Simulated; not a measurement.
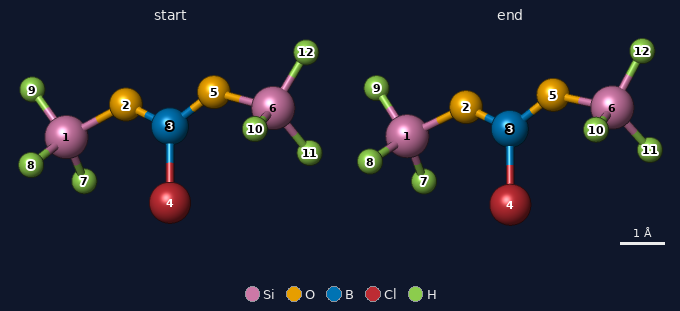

The structure of BSi$_{2}$H$_{6}$O$_{2}$Cl before (left) and after (right) a relaxation, at one scale.

A ball-and-stick model, seen at a tilt.

The start comes from PBE-D4/def2-SVP.

Method: RKS PBE0-D4/def2-TZVP. Settings: force threshold 0.005 eV/Å; at most 150 steps.

### Describe what moved and what it gained.

Over 10 accepted moves (11 points after the start) the energy falls by 1.72 kcal/mol. Largest force component: 0.75 eV/Å at the start, 0.00066 eV/Å at the end. The line search rejected the trial step at point 10 of the run, counted from 0. The forces were under the threshold at step 6 (counted from 0), but the run went on from there. The largest move after the best rigid fit is that of H9, 0.11 Å. By element the largest moves are H 0.11 Å, O 0.07 Å, B 0.06 Å, Cl 0.05 Å, Si 0.03 Å. Among the contacts that change: O5–Si6 1.700 → 1.659 Å, B3–Cl4 1.812 → 1.793 Å, Si1–H7 1.501 → 1.483 Å, B3–O5 1.355 → 1.343 Å. Among the angles between lasting bonds that change: B3–O5–Si6 130.6° → 133.2°. The run took 74 s on 4 threads of Arm Neoverse V2, with other jobs on the host.
